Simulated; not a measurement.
# Y on Al(100): change of the work function, part 2 of 5

Wanted: Δφ(θ) for Y/Al(100), starting from the hollow site.

Plane-wave DFT, PBE, built-in PAW (the session's first sound run).

So far, work function, upper face (eV): step 2 (the clean slab) 4.32.

### Step 3. The covered slab, k-mesh 4×4×1, coverage 0.111 ML

System of this step: YAl36 (Y/Al(100)). The cell holds 37 atoms: 36 Al and 1 Y. Cell: a = 8.591 Å, b = 8.591 Å, c = 26.768 Å, α = 90.0°, β = 90.0°, γ = 90.0°. Vacuum lies along c.

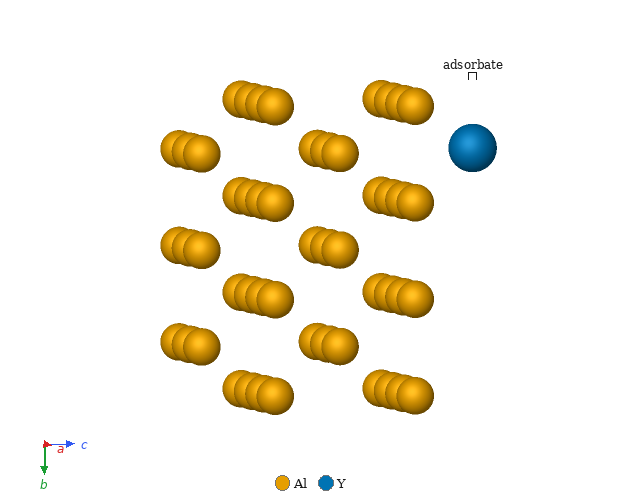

The cell of this step (aluminium orange, yttrium blue). Some periodic images of atoms are drawn too.

The clean slab as it ended is repeated in the plane and the adsorbate is set on one face; the cell's size fixes the coverage, and the k-mesh shrinks with it to keep the sampling density about even. Adsorbate and upper layers relax, since the dipole depends on the height.

input.yaml reads:

```yaml
crystal:
  lattice:
    - [8.5913473914, 0.0, 0.0]
    - [0.0, 8.5913473914, 0.0]
    - [0.0, 0.0, 26.7678114554]
  atoms:
    - { symbol: Al, position: [0.1666666667, 0.1666666667, 0.3362247233] }
    - { symbol: Al, position: [0.0, 0.0, 0.411875286] }
    - { symbol: Al, position: [0.1666666667, 0.1666666667, 0.4905099232] }
    - { symbol: Al, position: [0.0, 0.0, 0.5680704416] }
    - { symbol: Al, position: [0.1666666667, 0.5, 0.3362247233] }
    - { symbol: Al, position: [0.0, 0.3333333333, 0.411875286] }
    - { symbol: Al, position: [0.1666666667, 0.5, 0.4905099232] }
    - { symbol: Al, position: [0.0, 0.3333333333, 0.5680704416] }
    - { symbol: Al, position: [0.1666666667, 0.8333333333, 0.3362247233] }
    - { symbol: Al, position: [0.0, 0.6666666667, 0.411875286] }
    - { symbol: Al, position: [0.1666666667, 0.8333333333, 0.4905099232] }
    - { symbol: Al, position: [0.0, 0.6666666667, 0.5680704416] }
    - { symbol: Al, position: [0.5, 0.1666666667, 0.3362247233] }
    - { symbol: Al, position: [0.3333333333, 0.0, 0.411875286] }
    - { symbol: Al, position: [0.5, 0.1666666667, 0.4905099232] }
    - { symbol: Al, position: [0.3333333333, 0.0, 0.5680704416] }
    - { symbol: Al, position: [0.5, 0.5, 0.3362247233] }
    - { symbol: Al, position: [0.3333333333, 0.3333333333, 0.411875286] }
    - { symbol: Al, position: [0.5, 0.5, 0.4905099232] }
    - { symbol: Al, position: [0.3333333333, 0.3333333333, 0.5680704416] }
    - { symbol: Al, position: [0.5, 0.8333333333, 0.3362247233] }
    - { symbol: Al, position: [0.3333333333, 0.6666666667, 0.411875286] }
    - { symbol: Al, position: [0.5, 0.8333333333, 0.4905099232] }
    - { symbol: Al, position: [0.3333333333, 0.6666666667, 0.5680704416] }
    - { symbol: Al, position: [0.8333333333, 0.1666666667, 0.3362247233] }
    - { symbol: Al, position: [0.6666666667, 0.0, 0.411875286] }
    - { symbol: Al, position: [0.8333333333, 0.1666666667, 0.4905099232] }
    - { symbol: Al, position: [0.6666666667, 0.0, 0.5680704416] }
    - { symbol: Al, position: [0.8333333333, 0.5, 0.3362247233] }
    - { symbol: Al, position: [0.6666666667, 0.3333333333, 0.411875286] }
    - { symbol: Al, position: [0.8333333333, 0.5, 0.4905099232] }
    - { symbol: Al, position: [0.6666666667, 0.3333333333, 0.5680704416] }
    - { symbol: Al, position: [0.8333333333, 0.8333333333, 0.3362247233] }
    - { symbol: Al, position: [0.6666666667, 0.6666666667, 0.411875286] }
    - { symbol: Al, position: [0.8333333333, 0.8333333333, 0.4905099232] }
    - { symbol: Al, position: [0.6666666667, 0.6666666667, 0.5680704416] }
    - { symbol: "Y", position: [0.1666666667, 0.1666666667, 0.6637752767] }
kpoints:
  mp_grid: { grid: [4, 4, 1] }
hamiltonian:
  xc: pbe
scf:
  occupations: { method: fermi_dirac, width: 0.1 }
  convergence: { dr2_threshold: 1.0e-08 }
efield:
  axis: 3
  dipole_correction: true
  ramp_position: 0.97
  ramp_width: 0.06
relax:
  f_tol: 0.02
  max_steps: 60
  constraints:
    - { sites: [0, 1, 4, 5, 8, 9, 12, 13, 16, 17, 20, 21, 24, 25, 28, 29, 32, 33] }
output:
  bader: true
  write_potential: true
  write_density: true
  volumetric_format: npy
```

On the command line:

```sh
> dft run input.yaml --threads 4 --pin off --max-ram 6144MiB --backend cpu --events-out ev --progress --plain --runs-dir out
```

Numbers of over 12 decimals in the logs are rounded to 6 here.

The log of the run:

```text
[...]
Crystal: 37 atoms, lattice volume = 1975.766 Å³
Basis set: ecut = 420 eV, 38641 PW (Γ), exchange–correlation on 120×120×360 points (8 copies of the dense FFT grid, shifted against one another)
Bands: 97, of which v1, the nominal top of the filled ones, is band 60 counted from 1 (59 counted from 0)
Symmetry: 8 space group operations
[...]
k-points: 6 of 16
[...]
SCF iter   1: F=—  HF=-23189.114934 eV  |F-HF|=—  |Δ(HF+E_count)|=         —  Δρ=1.35e-3  dr2=2.50e-1  ethr=1.77e-3  p=0.498 e·Å  D=4.56e-2 V/Å  ΔV_dip=-1.22 eV  dr2_dipole=1.78e-3  V_vac-E_F(+/−)=2.94/4.16 eV  ⟨swp⟩=18.0  Hψ=4224  notcnv=0  defer=4
[...]
SCF iter  10: F=-23189.119499 eV  HF=-23189.119499 eV  |F-HF|=1.51e-9  |Δ(HF+E_count)|=   1.72e-8  Δρ=1.80e-7  dr2=4.39e-9  ethr=8.40e-12  p=0.547 e·Å  D=5.01e-2 V/Å  ΔV_dip=-1.34 eV  dr2_dipole=7.21e-10  V_vac-E_F(+/−)=2.97/4.31 eV  ⟨swp⟩=10.2  Hψ=3623  notcnv=0
SCF 1 converged in 10 iterations: F = -23189.119499 eV  dr2 = 4.39e-9
[...]
relax step   1: F+E_penalty+E_count = -23189.11949853 eV  Δ(F+E_penalty+E_count) = +0.000e0 eV  max|allowed force component| = 1.866e0 eV/Å  Δτ_max = 0.0000 Å  (10 SCF iters, accepted)
[...]
SCF iter   9: F=-23189.464056 eV  HF=-23189.464056 eV  |F-HF|=6.16e-9  |Δ(HF+E_count)|=   3.83e-8  Δρ=3.00e-7  dr2=6.24e-9  ethr=8.40e-12  p=0.629 e·Å  D=5.76e-2 V/Å  ΔV_dip=-1.54 eV  dr2_dipole=8.64e-10  V_vac-E_F(+/−)=2.76/4.30 eV  ⟨swp⟩=11.3  Hψ=3966  notcnv=0
SCF 2 converged in 9 iterations: F = -23189.464056 eV  dr2 = 6.24e-9
relax step   2: F+E_penalty+E_count = -23189.46405574 eV  Δ(F+E_penalty+E_count) = -3.446e-1 eV  max|allowed force component| = 1.351e0 eV/Å  Δτ_max = 0.1981 Å  (9 SCF iters, accepted)
SCF iter   1: F=—  HF=-23189.687865 eV  |F-HF|=—  |Δ(HF+E_count)|=         —  Δρ=2.20e-3  dr2=2.42e-1  ethr=1.55e-3  p=0.629 e·Å  D=5.76e-2 V/Å  ΔV_dip=-1.54 eV  dr2_dipole=1.60e-2  V_vac-E_F(+/−)=2.78/4.33 eV  ⟨swp⟩=4.0  Hψ=1468  notcnv=0  defer=4
[...]
SCF iter   9: F=-23189.653547 eV  HF=-23189.653547 eV  |F-HF|=3.58e-9  |Δ(HF+E_count)|=   9.65e-9  Δρ=2.60e-7  dr2=3.31e-9  ethr=8.40e-12  p=0.677 e·Å  D=6.20e-2 V/Å  ΔV_dip=-1.66 eV  dr2_dipole=8.24e-11  V_vac-E_F(+/−)=2.64/4.31 eV  ⟨swp⟩=10.3  Hψ=3662  notcnv=0
SCF 3 converged in 9 iterations: F = -23189.653547 eV  dr2 = 3.31e-9
relax step   3: F+E_penalty+E_count = -23189.65354735 eV  Δ(F+E_penalty+E_count) = -1.895e-1 eV  max|allowed force component| = 4.176e-1 eV/Å  Δτ_max = 0.1948 Å  (9 SCF iters, accepted)
[...]
relax step   4: F+E_penalty+E_count = -23189.77010648 eV  Δ(F+E_penalty+E_count) = -1.166e-1 eV  max|allowed force component| = 5.200e-2 eV/Å  Δτ_max = 0.1948 Å  (9 SCF iters, accepted)
[...]
relax step   5: F+E_penalty+E_count = -23189.78791865 eV  Δ(F+E_penalty+E_count) = -1.781e-2 eV  max|allowed force component| = 6.676e-2 eV/Å  Δτ_max = 0.0881 Å  (9 SCF iters, accepted)
SCF iter   1: F=—  HF=-23189.788246 eV  |F-HF|=—  |Δ(HF+E_count)|=         —  Δρ=1.90e-4  dr2=1.16e-2  ethr=6.53e-5  p=0.659 e·Å  D=6.04e-2 V/Å  ΔV_dip=-1.62 eV  dr2_dipole=2.50e-3  V_vac-E_F(+/−)=2.70/4.31 eV  ⟨swp⟩=2.8  Hψ=1193  notcnv=0  defer=15
[...]
SCF iter   7: F=-23189.788777 eV  HF=-23189.788777 eV  |F-HF|=3.36e-9  |Δ(HF+E_count)|=   3.03e-8  Δρ=1.80e-7  dr2=1.69e-9  ethr=8.40e-12  p=0.658 e·Å  D=6.03e-2 V/Å  ΔV_dip=-1.61 eV  dr2_dipole=1.47e-10  V_vac-E_F(+/−)=2.70/4.31 eV  ⟨swp⟩=10.3  Hψ=3570  notcnv=0
SCF 6 converged in 7 iterations: F = -23189.788777 eV  dr2 = 1.69e-9
relax step   6: F+E_penalty+E_count = -23189.78877739 eV  Δ(F+E_penalty+E_count) = -8.587e-4 eV  max|allowed force component| = 8.524e-3 eV/Å  Δτ_max = 0.0094 Å  (7 SCF iters, accepted)
NSCF: frozen V_eff on 6 k-points
the band table was solved once a step of the walk had ended and its energy, with any forces and stress, was formed, with the checks that follow a solve (3682 applications of the Hamiltonian). They found nothing against the state; the energy, forces and stress were not computed again (output.eigenvalues in the input reference)
[...]
SCF converged after 7 iterations
Free energy (F): -23189.788777 eV
[...]
Internal energy: -23189.178098 eV  (E = F + TS)
E sigma→0 (E₀):  -23189.483438 eV
Entropy (-TS):   -0.610679 eV (-16.505 meV/atom)
Fermi energy:    0.190815 eV
Dipole field:    D = 0.060306 V/Å  (p = 0.658462 e·Å, saw-weighted, corrected)
Work function:   Φ+ = 2.6993 eV   Φ− = 4.3136 eV
[...]
--- Forces (eV/Å), atoms counted from 1 ---
  atom   1  Al    -0.00000000     0.00000000    -0.04542048
  atom   2  Al    -0.02113895    -0.02113895     0.12749091
  atom   3  Al    -0.00000000     0.00000000    -0.00032697
  atom   4  Al     0.00059691     0.00059691     0.00375641
  atom   5  Al     0.00000000     0.04216937    -0.06947952
  atom   6  Al    -0.02113895     0.02113895     0.12749091
  atom   7  Al     0.00000000    -0.00041902    -0.00042371
  atom   8  Al     0.00059691    -0.00059691     0.00375641
  atom   9  Al     0.00000000    -0.04216937    -0.06947952
  atom  10  Al    -0.01396831     0.00000000     0.05899869
  atom  11  Al     0.00000000     0.00041902    -0.00042371
  atom  12  Al    -0.00219860     0.00000000     0.00116046
  atom  13  Al     0.04216937     0.00000000    -0.06947952
  atom  14  Al     0.02113895    -0.02113895     0.12749091
  atom  15  Al    -0.00041902     0.00000000    -0.00042371
  atom  16  Al    -0.00059691     0.00059691     0.00375641
  atom  17  Al     0.01237742     0.01237742    -0.10065437
  atom  18  Al     0.02113895     0.02113895     0.12749091
  atom  19  Al     0.00000479     0.00000479    -0.00140472
  atom  20  Al    -0.00059691    -0.00059691     0.00375641
  atom  21  Al     0.01237742    -0.01237742    -0.10065437
  atom  22  Al     0.01396831     0.00000000     0.05899869
  atom  23  Al     0.00000479    -0.00000479    -0.00140472
  atom  24  Al     0.00219860     0.00000000     0.00116046
  atom  25  Al    -0.04216937     0.00000000    -0.06947952
  atom  26  Al     0.00000000    -0.01396831     0.05899869
  atom  27  Al     0.00041902     0.00000000    -0.00042371
  atom  28  Al     0.00000000    -0.00219860     0.00116046
  atom  29  Al    -0.01237742     0.01237742    -0.10065437
  atom  30  Al     0.00000000     0.01396831     0.05899869
  atom  31  Al    -0.00000479     0.00000479    -0.00140472
  atom  32  Al     0.00000000     0.00219860     0.00116046
  atom  33  Al    -0.01237742    -0.01237742    -0.10065437
  atom  34  Al    -0.00000000     0.00000000    -0.02436292
  atom  35  Al    -0.00000479    -0.00000479    -0.00140472
  atom  36  Al     0.00000000     0.00000000     0.00085260
  atom  37  Y     -0.00000000     0.00000000    -0.00852398
  max |Σ_I F_I| component: 5.15e-6 eV/Å
--- Band table (eV; the first three rows and the last of 6) ---
  k-point 0: bands = [... 56 lower, -0.1265, -0.1058, -0.0141, -0.0141, -0.0060, 0.0022, 0.0952, 0.0952, ... 33 higher]
  k-point 1: bands = [... 56 lower, -0.0719, -0.0062, 0.1974, 0.2339, 0.5363, 0.5497, 0.5769, 0.6205, ... 33 higher]
  k-point 2: bands = [... 56 lower, -0.0098, 0.0786, 0.2326, 0.2444, 0.2771, 0.4859, 0.7779, 0.8668, ... 33 higher]
  k-point 5: bands = [... 56 lower, 0.1796, 0.3389, 0.3660, 0.5222, 0.5231, 0.6494, 0.6494, 0.6563, ... 33 higher]
--- Relaxed structure (6 steps of the walk, 6 accepted, 0 SCFs on fresh bases) ---
  F+E_penalty+E_count = -23189.78877739 eV   max|allowed force component| = 8.524e-3 eV/Å
  atoms:
    - { symbol: Al, position: [0.166667, 0.166667, 0.3362247233] }
    - { symbol: Al, position: [1.6666659794015235e-11, 1.6666659794015235e-11, 0.411875] }
    - { symbol: Al, position: [0.166667, 0.166667, 0.489978] }
    - { symbol: Al, position: [-0.00806752, -0.00806752, 0.562859] }
    - { symbol: Al, position: [0.166667, 0.500000, 0.3362247233] }
    - { symbol: Al, position: [1.6666659794015235e-11, 0.333333, 0.411875] }
    - { symbol: Al, position: [0.166667, 0.500890, 0.486902] }
    - { symbol: Al, position: [-0.00806752, 0.341401, 0.562859] }
    - { symbol: Al, position: [0.166667, 0.833333, 0.3362247233] }
    - { symbol: Al, position: [1.6666659794015235e-11, 0.666667, 0.411875] }
    - { symbol: Al, position: [0.166667, 0.832443, 0.486902] }
    - { symbol: Al, position: [0.000626189, 0.666667, 0.563769] }
    - { symbol: Al, position: [0.500000, 0.166667, 0.3362247233] }
    - { symbol: Al, position: [0.333333, 1.6666659794015235e-11, 0.411875] }
    - { symbol: Al, position: [0.500890, 0.166667, 0.486902] }
    - { symbol: Al, position: [0.341401, -0.00806752, 0.562859] }
    - { symbol: Al, position: [0.500000, 0.500000, 0.3362247233] }
    - { symbol: Al, position: [0.333333, 0.333333, 0.411875] }
    - { symbol: Al, position: [0.501037, 0.501037, 0.486922] }
    - { symbol: Al, position: [0.341401, 0.341401, 0.562859] }
    - { symbol: Al, position: [0.500000, 0.833333, 0.3362247233] }
    - { symbol: Al, position: [0.333333, 0.666667, 0.411875] }
    - { symbol: Al, position: [0.501037, 0.832296, 0.486922] }
    - { symbol: Al, position: [0.332707, 0.666667, 0.563769] }
    - { symbol: Al, position: [0.833333, 0.166667, 0.3362247233] }
    - { symbol: Al, position: [0.666667, 1.6666659794015235e-11, 0.411875] }
    - { symbol: Al, position: [0.832443, 0.166667, 0.486902] }
    - { symbol: Al, position: [0.666667, 0.000626189, 0.563769] }
    - { symbol: Al, position: [0.833333, 0.500000, 0.3362247233] }
    - { symbol: Al, position: [0.666667, 0.333333, 0.411875] }
    - { symbol: Al, position: [0.832296, 0.501037, 0.486922] }
    - { symbol: Al, position: [0.666667, 0.332707, 0.563769] }
    - { symbol: Al, position: [0.833333, 0.833333, 0.3362247233] }
    - { symbol: Al, position: [0.666667, 0.666667, 0.411875] }
    - { symbol: Al, position: [0.832296, 0.832296, 0.486922] }
    - { symbol: Al, position: [0.666667, 0.666667, 0.563929] }
    - { symbol: Y, position: [0.166667, 0.166667, 0.638375] }
--- Bader charges: 37 sites ---
  site symbol  charge [e]  shift [e]
     0     Al      0.0472     0.0000
     1     Al     -0.0117     0.0000
     2     Al     -0.0233     0.0000
     3     Al     -0.1786     0.0003
     4     Al      0.0219     0.0000
     5     Al     -0.0117     0.0000
     6     Al     -0.0473     0.0000
     7     Al     -0.1786     0.0003
     8     Al      0.0219     0.0000
     9     Al     -0.0132     0.0000
    10     Al     -0.0473     0.0000
    11     Al     -0.0422     0.0003
    12     Al      0.0219     0.0000
    13     Al     -0.0117     0.0000
    14     Al     -0.0473     0.0000
    15     Al     -0.1786     0.0003
    16     Al      0.0159     0.0000
    17     Al     -0.0117     0.0000
    18     Al     -0.0083     0.0000
    19     Al     -0.1786     0.0003
    20     Al      0.0159     0.0000
    21     Al     -0.0132     0.0000
    22     Al     -0.0083     0.0000
    23     Al     -0.0422     0.0003
    24     Al      0.0219     0.0000
    25     Al     -0.0132     0.0000
    26     Al     -0.0473     0.0000
    27     Al     -0.0422     0.0003
    28     Al      0.0159     0.0000
    29     Al     -0.0132     0.0000
    30     Al     -0.0083     0.0000
    31     Al     -0.0422     0.0003
    32     Al      0.0159     0.0000
    33     Al     -0.0166     0.0000
    34     Al     -0.0083     0.0000
    35     Al      0.0014     0.0000
    36      Y      1.0456     0.0000
  estimated error of the sums over rays = 3.4e-4 e
```

Run time: 5.4 min. Hardware: 4 threads of AMD EPYC 7R43, shared host; peak memory 3.8 GiB.

The steps of the relaxation:

```csv
step,energy less that of the first step (eV),largest force component (eV/Å)
1,0.0000,1.8655
2,-0.3446,1.3505
3,-0.5340,0.4176
4,-0.6506,0.0520
5,-0.6684,0.0668
6,-0.6693,0.0085
```

Forces are held to the 8 operations that the run works with; a distortion that breaks them can't arise in this run.

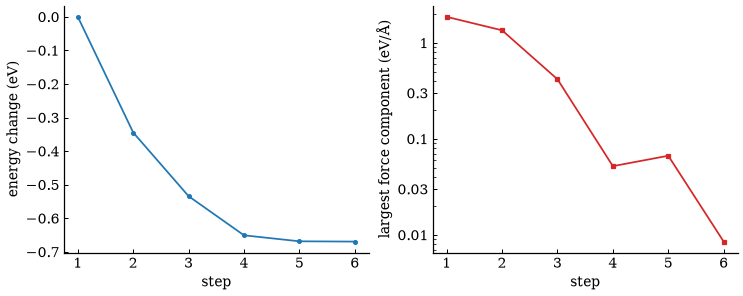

Energy and largest force along the relaxation.

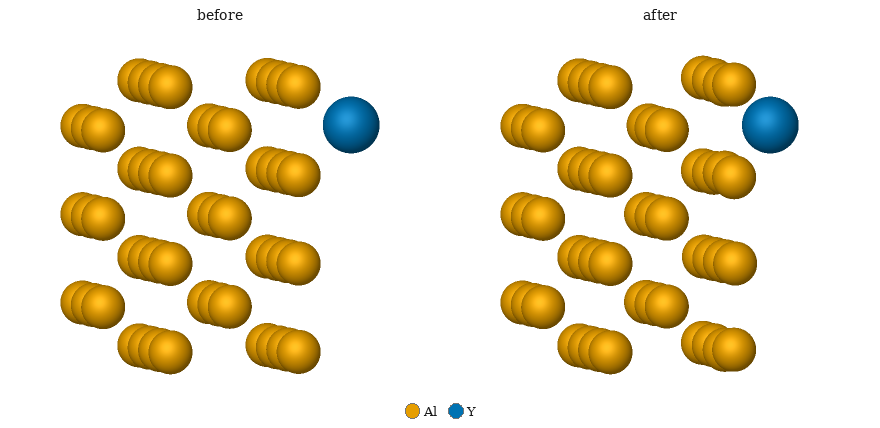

Before and after, at one scale.

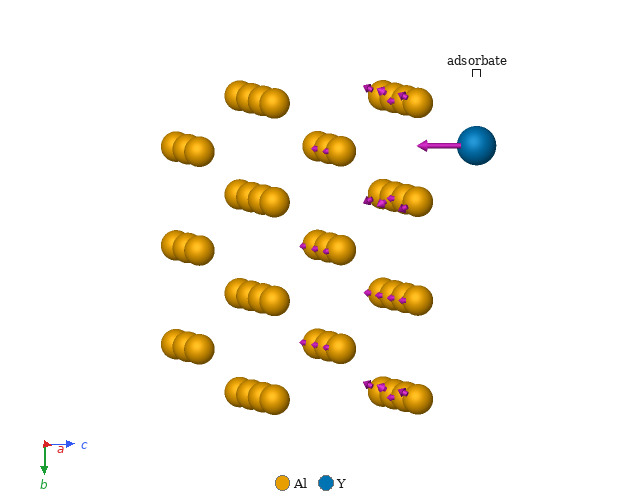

Displacements in the relaxation, exaggerated; the longest in the cell stands for 0.68 Å. Some periodic images of atoms are drawn too.

The atoms that moved most (Å):

```csv
atom,dx,dy,dz,length
Y37,0.000,0.000,-0.680,0.680
Al4,-0.069,-0.069,-0.140,0.170
Al16,0.069,-0.069,-0.140,0.170
Al8,-0.069,0.069,-0.140,0.170
Al20,0.069,0.069,-0.140,0.170
Al24,-0.005,0.000,-0.115,0.115
Al32,0.000,-0.005,-0.115,0.115
Al28,0.000,0.005,-0.115,0.115
```

Final coordinates:

```xyz
37
Lattice="8.5913 0.0000 0.0000 0.0000 8.5913 0.0000 0.0000 0.0000 26.7678" Properties=species:S:1:pos:R:3
Al    1.4319    1.4319    9.0000
Al    0.0000    0.0000   11.0250
Al    1.4319    1.4319   13.1156
Al   -0.0693   -0.0693   15.0665
Al    1.4319    4.2957    9.0000
Al    0.0000    2.8638   11.0250
Al    1.4319    4.3033   13.0333
Al   -0.0693    2.9331   15.0665
Al    1.4319    7.1595    9.0000
Al    0.0000    5.7276   11.0250
Al    1.4319    7.1518   13.0333
Al    0.0054    5.7276   15.0909
Al    4.2957    1.4319    9.0000
Al    2.8638    0.0000   11.0250
Al    4.3033    1.4319   13.0333
Al    2.9331   -0.0693   15.0665
Al    4.2957    4.2957    9.0000
Al    2.8638    2.8638   11.0250
Al    4.3046    4.3046   13.0338
Al    2.9331    2.9331   15.0665
Al    4.2957    7.1595    9.0000
Al    2.8638    5.7276   11.0250
Al    4.3046    7.1505   13.0338
Al    2.8584    5.7276   15.0909
Al    7.1595    1.4319    9.0000
Al    5.7276    0.0000   11.0250
Al    7.1518    1.4319   13.0333
Al    5.7276    0.0054   15.0909
Al    7.1595    4.2957    9.0000
Al    5.7276    2.8638   11.0250
Al    7.1505    4.3046   13.0338
Al    5.7276    2.8584   15.0909
Al    7.1595    7.1595    9.0000
Al    5.7276    5.7276   11.0250
Al    7.1505    7.1505   13.0338
Al    5.7276    5.7276   15.0951
Y     1.4319    1.4319   17.0879
```

This step gave:

- energy at zero smearing: -23189.4834 eV
- work function, upper face: 2.699 eV
- work function, lower face: 4.314 eV
- dipole along the normal: 0.6585 e·Å
- step between the vacuum levels: -1.614 eV

Running mean over 2.025 Å of the planar mean; the ramp of the sawtooth is left out. The electron's electrostatic potential energy less the Fermi level by z:

```csv
z (Å),electron's electrostatic potential energy less the Fermi level (eV)
4,4.31
6,4.25
8,-0.492
10,-4.54
12,-4.57
14,-4.50
16,-1.77
18,1.86
20,2.68
22,2.70
```

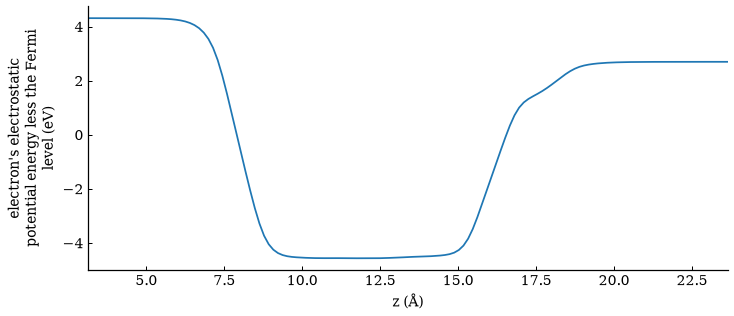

Electron's electrostatic potential energy less the Fermi level against z.

The relaxation took 6 steps and lowered the energy by 0.67 eV; the largest force on the free atoms ends at 0.0085 eV/Å.

The covered face has 2.70 eV, -1.62 eV against the clean one; the bare back face has moved by -0.02 eV, a measure of how thin the slab is.

[end of part 2 of 5]

[Logs are printed without paths, hosts, clocks, repeated set-up lines and the standing remarks that a program may print on its own settings, such as how far it seeks lower states.]

[Hosts, paths, dates, database ids (printed as entryN), source tags and the programs' standing remarks are cut or masked in the printed files.]

[Maps of the electrostatic potential energy from the program leave out the sawtooth potential of an applied field or a dipole correction, so their vacuum need not be flat; planar profiles and work functions include it.]
